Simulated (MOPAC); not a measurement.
# C2H2BrS− (SMILES [S-]/C=C\Br): a chain of runs

Aim: a structure relaxation (singlet C2H2BrS−, PM7), then the harmonic vibrations (singlet C2H2BrS−, PM7), then the charge distribution (singlet C2H2BrS−, PM7), then the excited states (singlet C2H2BrS−, INDO/S(10 orbitals)), then a single-point energy (triplet C2H2BrS−, PM7), then a structure relaxation (triplet C2H2BrS−, PM7) of C2H2BrS. 

The results are computed with MOPAC 23.2.5.

7 further runs of the same task are left out: 2 that didn't finish, 5 set aside as unsound or not needed.

## 1. The molecule

C2H2BrS−: 6 atoms, total charge -1, spin state singlet. SMILES: `[S-]/C=C\Br`. All atoms were displaced at random from a relaxed shape. The run starts from this shape.

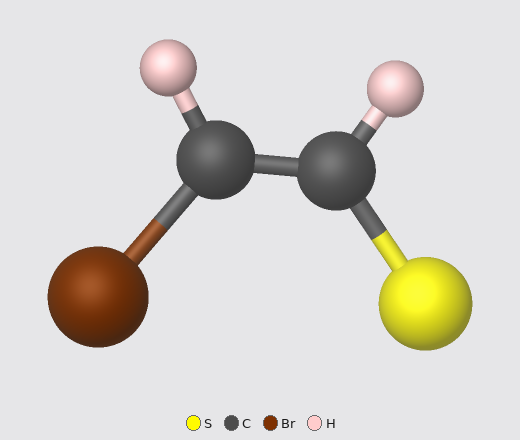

The structure, seen from a chosen angle (sulfur yellow, carbon dark grey, bromine brown, hydrogen pink).

## 2. A structure relaxation at PM7 (run 1)

Contents of input.mop:

```
CHARGE=-1 EF CYCLES=300 GNORM=0.5 PM7 AUX(PRECISION=6) T=10M THREADS=1
C2H2BrS optimise

S      0.675991    -1.755773    -0.839215
C      0.592851    -0.261337    -0.031844
C     -0.417501     0.481091     0.175666
Br    -2.231126    -0.002471    -0.146607
H      1.577114     0.088678     0.178195
H     -0.345114     1.449156     0.689256
```

Launch:

```sh
mopac input.mop
```

input.out, shortened:

```text
MOPAC v23.2.5
PM7 CALCULATION RESULTS
[...]
 *  GNORM      - EXIT WHEN GRADIENT NORM DROPS BELOW 0.500
[...]
           Empirical Formula: C2 H2 S Br  =     6 atoms
      MOLECULAR POINT GROUP   :   Cs
[...]
 CYCLE:     1 TIME:   0.012 TIME LEFT: 10.00M  GRAD.:   396.657 HEAT: -4.918490
[...]
 CYCLE:    14 TIME:   0.008 TIME LEFT: 10.00M  GRAD.:     0.365 HEAT: -18.71198
[...]
     SCF FIELD WAS ACHIEVED
[...]
          FINAL HEAT OF FORMATION =        -18.71199 KCAL/MOL =     -78.29095 KJ/MOL
          COSMO AREA              =        119.26 SQUARE ANGSTROMS
          COSMO VOLUME            =        108.01 CUBIC ANGSTROMS
          GRADIENT NORM           =          0.36472          =       0.14890 PER ATOM
          IONIZATION POTENTIAL    =          3.308687 EV
          HOMO LUMO ENERGIES (EV) =         -3.309  4.954
          NO. OF FILLED LEVELS    =         12
          MOLECULAR WEIGHT        =        138.0018         POINT GROUP:  Cs
[...]
              NET ATOMIC CHARGES AND DIPOLE CONTRIBUTIONS
  ATOM NO.   TYPE          CHARGE      No. of ELECS.   s-Pop       p-Pop       d-Pop
    1          S          -0.777353        6.7774     1.95184     4.76026     0.06526
    2          C           0.021179        3.9788     1.10557     2.87325
    3          C          -0.338597        4.3386     1.09247     3.24613
    4         Br          -0.168650        7.1687     1.95064     5.21453     0.00349
    5          H           0.124175        0.8758     0.87582
    6          H           0.139246        0.8608     0.86075
 DIPOLE           X         Y         Z       TOTAL
 POINT-CHG.    -4.530     5.026     2.188     7.111
 HYBRID        -0.197     0.278     0.126     0.363
 SUM           -4.726     5.304     2.314     7.472
[...]
 * JOB ENDED NORMALLY *
[...]
```

Wall time 0.12 s (1 thread of Arm Neoverse N1, shared host).

Steps, from the record of the run:

```
step  energy from the first frame kept (eV)  largest force (eV/Å)
   0                                 0.0000               12.5172
   1                                -0.3617                4.3341
   2                                -0.5228                2.8031
   3                                -0.5440                1.2352
   4                                -0.5894                0.2397
   5                                -0.5911                0.2175
   6                                -0.5940                0.1486
   7                                -0.5966                0.0888
   8                                -0.5975                0.0497
   9                                -0.5977                0.0372
  10                                -0.5978                0.0363
  11                                -0.5980                0.0405
  12                                -0.5981                0.0207
  13                                -0.5981                0.0112
```

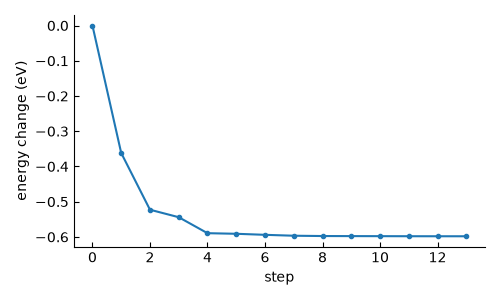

Energy along the run.

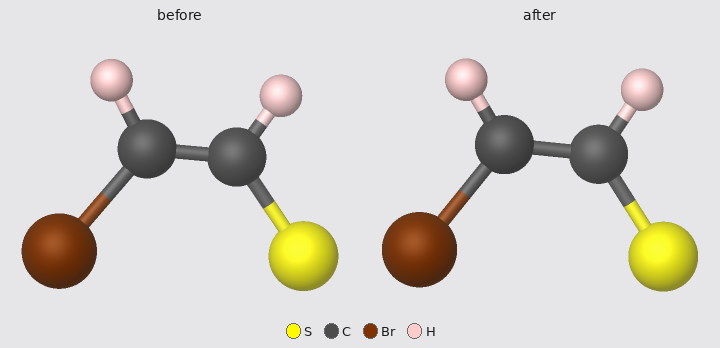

Before and after, at one scale.

After the run. Bond lengths: S1–C2 1.717 Å, C2–C3 1.341 Å, C3–Br4 1.908 Å, C2–H5 1.098 Å, C3–H6 1.068 Å. Angles: S1–C2–C3 128.4°, C2–C3–Br4 123.1°, S1–C2–H5 113.5°, C3–C2–H5 118.1°, C2–C3–H6 126.6°, Br4–C3–H6 110.3°.

## 3. The harmonic vibrations at PM7 (run 2)

Contents of mol.mop:

```
THERMO CHARGE=-1 FORCE PRECISE PM7 AUX(PRECISION=6) THREADS=1
C2H2BrS

S      0.658933 +1    -1.784966 +1    -0.838661 +1
C      0.630238 +1    -0.248660 +1    -0.072793 +1
C     -0.432079 +1     0.510558 +1     0.232162 +1
Br    -2.226862 +1    -0.006590 +1    -0.156632 +1
H      1.627920 +1     0.129486 +1     0.186857 +1
H     -0.416414 +1     1.464183 +1     0.713067 +1
```

Launch:

```sh
mopac mol.mop
```

mol.out, shortened:

```text
MOPAC v23.2.5
PM7 CALCULATION RESULTS
[...]
           Empirical Formula: C2 H2 S Br  =     6 atoms
      MOLECULAR POINT GROUP   :   Cs
[...]
 DIPOLE           X         Y         Z       TOTAL
 POINT-CHG.    -1.843    -3.946     0.005     4.355
 HYBRID         0.308     0.192     0.001     0.363
 SUM           -1.535    -3.754     0.006     4.055
          GRADIENT NORM =   0.39419
[...]
          ZERO POINT ENERGY      19.588 KCAL/MOL
[...]
 FREQUENCY           135.79         C 3 -- Br4         +24.8% (168.5%)      8.1%
[...]
 FREQUENCY           317.05         C 2 -- C 3         +51.2% (146.9%)      0.0%
[...]
           FORCE CONSTANT IN CARTESIAN COORDINATES (Millidynes/A)
    ATOM   CHEMICAL       X               Y               Z
   NUMBER   SYMBOL  FORCE CONSTANT  FORCE CONSTANT  FORCE CONSTANT
      1       S        3.825980        0.407048        0.156200
      2       C        7.831076       10.006761        1.820409
      3       C        8.721834        8.946852        1.381167
      4      Br        0.677858        2.966507        0.103458
      5       H        1.268785        3.661410        0.344776
      6       H        4.277399        0.880323        0.274511
[...]
 * JOB ENDED NORMALLY *
[...]
```

It took 0.58 s on 1 thread of Arm Neoverse N1, shared host.

## 4. Energy and one-electron properties at PM7 (run 3)

Contents of c2h2brs.mop:

```
LOCALIZE PI CHARGE=-1 1SCF PM7 AUX(PRECISION=6) THREADS=1
C2H2BrS

S 0.658933 1 -1.784966 1 -0.838661 1
C 0.630238 1 -0.248660 1 -0.072793 1
C -0.432079 1 0.510558 1 0.232162 1
Br -2.226862 1 -0.006590 1 -0.156632 1
H 1.627920 1 0.129486 1 0.186857 1
H -0.416414 1 1.464183 1 0.713067 1
```

Launch:

```sh
mopac c2h2brs.mop
```

c2h2brs.out:

```text
MOPAC v23.2.5
PM7 CALCULATION RESULTS

 *  PM7        - The PM7 Hamiltonian to be used
 *
 *
 *
 *                 CHARGE ON SYSTEM = -1
 *
 *
 *
 *  1SCF       - DO 1 SCF AND THEN STOP
 *  THREADS=1  - MULTI-THREADING NOT USED
 *  AUX        - OUTPUT AUXILIARY INFORMATION
 *  LOCALIZE   - LOCALIZED ORBITALS TO BE PRINTED
 *  PI         - BONDS MATRIX, SPLIT INTO SIGMA-PI-DELL COMPONENTS, TO BE PRINTED
LOCALIZE PI CHARGE=-1 1SCF PM7 AUX(PRECISION=6) THREADS=1
 C2H2BrS

   ATOM   CHEMICAL          X               Y               Z
  NUMBER   SYMBOL      (ANGSTROMS)     (ANGSTROMS)     (ANGSTROMS)

     1       S          0.65893300  *  -1.78496600  *  -0.83866100  *
     2       C          0.63023800  *  -0.24866000  *  -0.07279300  *
     3       C         -0.43207900  *   0.51055800  *   0.23216200  *
     4      Br         -2.22686200  *  -0.00659000  *  -0.15663200  *
     5       H          1.62792000  *   0.12948600  *   0.18685700  *
     6       H         -0.41641400  *   1.46418300  *   0.71306700  *

          CARTESIAN COORDINATES

    NO.       ATOM           X           Y           Z

     1         S          0.6589     -1.7850     -0.8387
     2         C          0.6302     -0.2487     -0.0728
     3         C         -0.4321      0.5106      0.2322
     4        Br         -2.2269     -0.0066     -0.1566
     5         H          1.6279      0.1295      0.1869
     6         H         -0.4164      1.4642      0.7131

           Empirical Formula: C2 H2 S Br  =     6 atoms

      MOLECULAR POINT GROUP   :   Cs

      RHF CALCULATION, NO. OF DOUBLY OCCUPIED LEVELS = 12

 -------------------------------------------------------------------------------
 LOCALIZE PI CHARGE=-1 1SCF PM7 AUX(PRECISION=6) THREADS=1
 C2H2BrS

     1SCF WAS SPECIFIED, SO BFGS WAS NOT USED
     SCF FIELD WAS ACHIEVED

                              PM7 CALCULATION

          FINAL HEAT OF FORMATION =        -18.71198 KCAL/MOL =     -78.29094 KJ/MOL

          COSMO AREA              =        119.26 SQUARE ANGSTROMS
          COSMO VOLUME            =        108.01 CUBIC ANGSTROMS

          IONIZATION POTENTIAL    =          3.308664 EV
          HOMO LUMO ENERGIES (EV) =         -3.309  4.954
          NO. OF FILLED LEVELS    =         12
          MOLECULAR WEIGHT        =        138.0018         POINT GROUP:  Cs

          MOLECULAR DIMENSIONS (Angstroms)

            Atom       Atom       Distance
            H     5   Br     4     3.87245
            H     6    S     1     3.66757
           Br     4    H     6     0.00289

          SCF CALCULATIONS        =          1

          WALL-CLOCK TIME         =      0.016 SECONDS
          COMPUTATION TIME        =      0.014 SECONDS

   ATOM   CHEMICAL          X               Y               Z
  NUMBER   SYMBOL      (ANGSTROMS)     (ANGSTROMS)     (ANGSTROMS)

     1       S          0.65893300  *  -1.78496600  *  -0.83866100  *
     2       C          0.63023800  *  -0.24866000  *  -0.07279300  *
     3       C         -0.43207900  *   0.51055800  *   0.23216200  *
     4      Br         -2.22686200  *  -0.00659000  *  -0.15663200  *
     5       H          1.62792000  *   0.12948600  *   0.18685700  *
     6       H         -0.41641400  *   1.46418300  *   0.71306700  *

                             CARTESIAN COORDINATES

   1    S        0.658933000    -1.784966000    -0.838661000
   2    C        0.630238000    -0.248660000    -0.072793000
   3    C       -0.432079000     0.510558000     0.232162000
   4   Br       -2.226862000    -0.006590000    -0.156632000
   5    H        1.627920000     0.129486000     0.186857000
   6    H       -0.416414000     1.464183000     0.713067000

           Empirical Formula: C2 H2 S Br  =     6 atoms

      MOLECULAR POINT GROUP   :   Cs

                  EIGENVALUES
 -23.65282 -21.15618 -18.94454 -13.93428 -11.72803  -8.76552  -7.85533  -6.70577
  -6.04716  -5.82620  -3.35861  -3.30866   4.95432   5.27488   5.57648   6.36636
   6.54865   6.55492   6.57726   8.00866   9.75921   9.89161  10.08261 263.59049
 263.65862 263.76655 264.19614 264.21197

              NET ATOMIC CHARGES AND DIPOLE CONTRIBUTIONS

  ATOM NO.   TYPE          CHARGE      No. of ELECS.   s-Pop       p-Pop       d-Pop
    1          S          -0.777366        6.7774     1.95184     4.76028     0.06525
    2          C           0.021176        3.9788     1.10557     2.87326
    3          C          -0.338572        4.3386     1.09247     3.24610
    4         Br          -0.168646        7.1686     1.95064     5.21452     0.00349
    5          H           0.124166        0.8758     0.87583
    6          H           0.139243        0.8608     0.86076
 DIPOLE           X         Y         Z       TOTAL
 POINT-CHG.    -4.530     5.026     2.188     7.111
 HYBRID        -0.196     0.278     0.126     0.363
 SUM           -4.726     5.304     2.314     7.472

          ATOMIC ORBITAL ELECTRON POPULATIONS

     Atom    s        px        py        pz      x^2-y^2     xz        z^2       yz        xy
    1  S   1.95184   1.98549   1.12606   1.64873   0.02800   0.00093   0.00544   0.02736   0.00353
    2  C   1.10557   1.02146   0.96741   0.88439
    3  C   1.09247   0.86553   1.10654   1.27404
    4 Br   1.95064   1.30794   1.94783   1.95876   0.00119   0.00069   0.00050   0.00012   0.00098
    5  H   0.87583
    6  H   0.86076

          SIGMA-PI BOND-ORDER MATRIX

                 S-SIGMA    P-SIGMA      P-PI     D-SIGMA      D-PI      D-DELL
                  S  1       S  1       S  1       S  1       S  1       S  1
------------------------------------------------------------------------------
 S-SIGMA  S  1   0.046679
 P-SIGMA  S  1   0.000000   0.901948
   P-PI   S  1   0.000000   0.000000   0.349770
 D-SIGMA  S  1   0.000000   0.000000   0.000000   0.000000
   D-PI   S  1   0.000000   0.000000   0.000000   0.000000   0.000000
  D-DELL  S  1   0.000000   0.000000   0.000000   0.000000   0.000000   0.000000
 S-SIGMA  C  2   0.011399   0.285233   0.000774   0.000000   0.000000   0.000000
 P-SIGMA  C  2   0.034673   0.597785   0.000040   0.000000   0.000000   0.000000
   P-PI   C  2   0.000140   0.002190   0.214515   0.000000   0.000000   0.000000
 S-SIGMA  C  3   0.000009   0.000253   0.003323   0.000000   0.000000   0.000000
 P-SIGMA  C  3   0.000012   0.002242   0.000826   0.000000   0.000000   0.000000
   P-PI   C  3   0.000189   0.002129   0.120399   0.000000   0.000000   0.000000
 S-SIGMA Br  4   0.000002   0.000035   0.000118   0.000000   0.000000   0.000000
 P-SIGMA Br  4   0.000001   0.000281   0.001477   0.000000   0.000000   0.000000
   P-PI  Br  4   0.000006   0.001014   0.005994   0.000000   0.000000   0.000000
 D-SIGMA Br  4   0.000000   0.000000   0.000000   0.000000   0.000000   0.000000
   D-PI  Br  4   0.000000   0.000000   0.000000   0.000000   0.000000   0.000000
  D-DELL Br  4   0.000000   0.000000   0.000000   0.000000   0.000000   0.000000
 S-SIGMA  H  5   0.000015   0.002263   0.002231   0.000000   0.000000   0.000000
 S-SIGMA  H  6   0.000234   0.008525   0.000071   0.000000   0.000000   0.000000

                 S-SIGMA    P-SIGMA      P-PI     S-SIGMA    P-SIGMA      P-PI
                  C  2       C  2       C  2       C  3       C  3       C  3
------------------------------------------------------------------------------
 S-SIGMA  C  2   0.973946
 P-SIGMA  C  2   0.000000   1.905185
   P-PI   C  2   0.000000   0.000000   1.019598
 S-SIGMA  C  3   0.120829   0.285783   0.002523   0.980234
 P-SIGMA  C  3   0.241641   0.336325   0.000063   0.000000   1.915969
   P-PI   C  3   0.000943   0.000767   0.781883   0.000000   0.000000   0.924626
 S-SIGMA Br  4   0.000050   0.000022   0.000447   0.008021   0.049487   0.000196
 P-SIGMA Br  4   0.000588   0.003589   0.000046   0.190920   0.685506   0.002875
   P-PI  Br  4   0.000923   0.000007   0.017754   0.000485   0.000202   0.013270
 D-SIGMA Br  4   0.000000   0.000000   0.000000   0.000000   0.000000   0.000000
   D-PI  Br  4   0.000000   0.000000   0.000000   0.000000   0.000000   0.000000
  D-DELL Br  4   0.000000   0.000000   0.000000   0.000000   0.000000   0.000000
 S-SIGMA  H  5   0.311322   0.646060   0.000000   0.001673   0.000396   0.001708
 S-SIGMA  H  6   0.000243   0.000134   0.000038   0.366415   0.599268   0.000266

                 S-SIGMA    P-SIGMA      P-PI     D-SIGMA      D-PI      D-DELL
                 Br  4      Br  4      Br  4      Br  4      Br  4      Br  4
------------------------------------------------------------------------------
 S-SIGMA Br  4   0.059031
 P-SIGMA Br  4   0.000000   0.903890
   P-PI  Br  4   0.000000   0.000000   0.040036
 D-SIGMA Br  4   0.000000   0.000000   0.000000   0.000000
   D-PI  Br  4   0.000000   0.000000   0.000000   0.000000   0.000000
  D-DELL Br  4   0.000000   0.000000   0.000000   0.000000   0.000000   0.000000
 S-SIGMA  H  5   0.000617   0.015062   0.000270   0.000000   0.000000   0.000000
 S-SIGMA  H  6   0.000036   0.003545   0.000112   0.000000   0.000000   0.000000

                 S-SIGMA    S-SIGMA
                  H  5       H  6
------------------------------
 S-SIGMA  H  5   0.982070
 S-SIGMA  H  6   0.000453   0.979341

          NUMBER OF ITERATIONS =   7
          LOCALIZATION VALUE =   8.849519069

 NUMBER OF CENTERS  LMO ENERGY     COMPOSITION OF ORBITALS
                                   (AS PERCENT OF THE LMO)

  1    1.0007        -18.94382   BR 4 100.0
  2    2.0055        -16.98519   C  3 51.28   C  2 48.54
  3    1.0006        -16.87776   S  1 100.0
  4    1.9747        -14.21410   C  3 56.84   H  6 42.81
  5    2.0096        -13.44166   C  2 55.54   H  5 43.49
  6    1.9487        -11.96772   BR 4 58.93   C  3 40.73
  7    2.0186        -11.89832   C  2 51.68   S  1 47.78
  8    1.8556         -6.64120   C  3 64.43   C  2 35.19
  9    1.0161         -6.39401   BR 4 99.20
 10    1.0035         -6.33300   BR 4 99.83
 11    1.2046         -3.95498   S  1 90.82   C  2  6.88   C  3  2.28
 12    1.0102         -3.63133   S  1 99.49

                     LOCALIZED ORBITALS

    ROOT NO.    1           2           3           4           5           6

           -18.94382   -16.98519   -16.87776   -14.21410   -13.44166   -11.96772

  S  S   1   0.00087    -0.00308     0.97656     0.00803    -0.00211    -0.00420
 PX  S   1   0.00014     0.00030     0.01835    -0.00136     0.00269     0.00071
 PY  S   1   0.00316    -0.01020    -0.18521     0.03113    -0.00314    -0.01856
 PZ  S   1   0.00158    -0.00506    -0.09156     0.01544    -0.00138    -0.00921
 X2  S   1  -0.00033     0.01089     0.03821    -0.00587     0.00722     0.00569
 XZ  S   1  -0.00034    -0.01064     0.00139     0.00150     0.01511     0.00179
 Z2  S   1   0.00015     0.00080     0.01073    -0.00085     0.00436     0.00046
 YZ  S   1  -0.00002    -0.01071    -0.03750     0.00526    -0.00620    -0.00392
 XY  S   1  -0.00060    -0.02177     0.00265     0.00323     0.03058     0.00315

  S  C   2   0.00507     0.43216    -0.00615    -0.02066     0.43875    -0.01283
 PX  C   2  -0.00420    -0.45483     0.00074     0.01066     0.54630    -0.00502
 PY  C   2   0.00793     0.28263    -0.00471     0.02753     0.20931    -0.02361
 PZ  C   2   0.00370     0.10925    -0.00230     0.01468     0.14351    -0.01216

  S  C   3  -0.01007     0.47145     0.00114     0.48014    -0.03266     0.30221
 PX  C   3  -0.00591     0.39889     0.01213    -0.01249     0.05847    -0.51449
 PY  C   3  -0.00116    -0.33462     0.00178     0.51966     0.03233    -0.18555
 PZ  C   3  -0.00103    -0.13950     0.00176     0.26019     0.02041    -0.12985

  S Br   4   0.96926    -0.00211     0.00183    -0.00225     0.01230     0.18850
 PX Br   4  -0.23590    -0.00766     0.00645    -0.00649     0.04522     0.70655
 PY Br   4  -0.05167    -0.00230     0.00181    -0.00062     0.01193     0.18345
 PZ Br   4  -0.04297    -0.00171     0.00137    -0.00078     0.00925     0.14308
 X2 Br   4  -0.00213     0.01809     0.00102     0.00385    -0.00052     0.01432
 XZ Br   4  -0.00098     0.00163    -0.00136     0.01005     0.00022     0.00662
 Z2 Br   4   0.00132    -0.00930    -0.00166    -0.00598     0.00046    -0.00878
 YZ Br   4  -0.00027    -0.00140     0.00085     0.00653    -0.00011     0.00176
 XY Br   4  -0.00129    -0.00156    -0.00333     0.01739     0.00064     0.00875

  S  H   5  -0.00328    -0.01404     0.00473    -0.00632     0.65947     0.03853

  S  H   6   0.00916    -0.00982    -0.00282     0.65431    -0.00877    -0.02258

    ROOT NO.    7           8           9          10          11          12

           -11.89832    -6.64120    -6.39401    -6.33300    -3.95498    -3.63133

  S  S   1   0.14858    -0.00000     0.00000    -0.00060     0.00031    -0.00882
 PX  S   1  -0.02999     0.00238    -0.00098     0.00086    -0.05986     0.99394
 PY  S   1   0.58853     0.01694    -0.00699    -0.00400    -0.42461     0.01650
 PZ  S   1   0.29172    -0.03385     0.01394    -0.00197     0.85033     0.07821
 X2  S   1  -0.10742     0.01831    -0.00423    -0.00415     0.01314     0.01482
 XZ  S   1  -0.00418    -0.00255    -0.00009    -0.00078     0.00765    -0.00554
 Z2  S   1  -0.02919     0.03142    -0.00743     0.00075     0.02492    -0.00822
 YZ  S   1   0.10421     0.02744    -0.00639     0.00181     0.02036    -0.00206
 XY  S   1  -0.00765    -0.00196     0.00080    -0.00090    -0.00627    -0.01502

  S  C   2   0.41529     0.00009     0.00003     0.01849     0.00005    -0.00716
 PX  C   2  -0.03360    -0.03757     0.00467    -0.01191    -0.01653     0.04777
 PY  C   2  -0.52285    -0.26506     0.03319     0.00833    -0.11724    -0.00832
 PZ  C   2  -0.26432     0.52936    -0.06625     0.00349     0.23409    -0.00079

  S  C   3  -0.00348    -0.00027    -0.00002    -0.00508     0.00003     0.03000
 PX  C   3  -0.04583    -0.05112    -0.00294    -0.01319     0.00966     0.01442
 PY  C   3  -0.02763    -0.35958    -0.02046     0.02108     0.06765    -0.01640
 PZ  C   3  -0.01715     0.71579     0.04082     0.00954    -0.13460    -0.00718

  S Br   4  -0.00792    -0.00000    -0.00001    -0.01000     0.00001    -0.00108
 PX Br   4  -0.02872    -0.00054    -0.06451    -0.30315    -0.00073    -0.00544
 PY Br   4  -0.00716    -0.00375    -0.44476     0.85996    -0.00534    -0.00087
 PZ Br   4  -0.00567     0.00745     0.88884     0.40832     0.01065    -0.00083
 X2 Br   4   0.00573     0.00061     0.00071    -0.00276    -0.00091    -0.00061
 XZ Br   4  -0.00125     0.01324     0.00338     0.00104     0.00052     0.00195
 Z2 Br   4  -0.00397     0.00442     0.00210     0.00025    -0.00145     0.00213
 YZ Br   4   0.00030     0.00187     0.00131     0.00183    -0.00132    -0.00152
 XY Br   4  -0.00431    -0.00697    -0.00188     0.00240    -0.00010     0.00462

  S  H   5  -0.00963     0.00000    -0.00000    -0.00672    -0.00008    -0.03358

  S  H   6   0.03312     0.00006    -0.00001    -0.01840    -0.00007    -0.00723

          BONDING CONTRIBUTION OF EACH M.O.

  0.0022  1.9910  0.0020  1.9599  1.9836  1.9163  1.9987  1.6705  0.0468  0.0104
  0.5158  0.0306 -1.9285 -1.3999 -0.9196 -0.0316 -0.0709 -0.0005 -0.2319 -1.6165
 -1.9775 -1.9737 -1.9666 -0.0018 -0.0050 -0.0034 -0.0001 -0.0004

 *                    *
 * JOB ENDED NORMALLY *
 *                    *

 TOTAL JOB TIME:             0.02 SECONDS

 == MOPAC DONE ==
```

It took 0.04 s on 1 thread of Arm Neoverse N1, shared host.

Atomic charges (e):

```
atom  program's own
  S1         -0.777
  C2         +0.021
  C3         -0.339
 Br4         -0.169
  H5         +0.124
  H6         +0.139
```

(Part 1 of 3 ends here.)
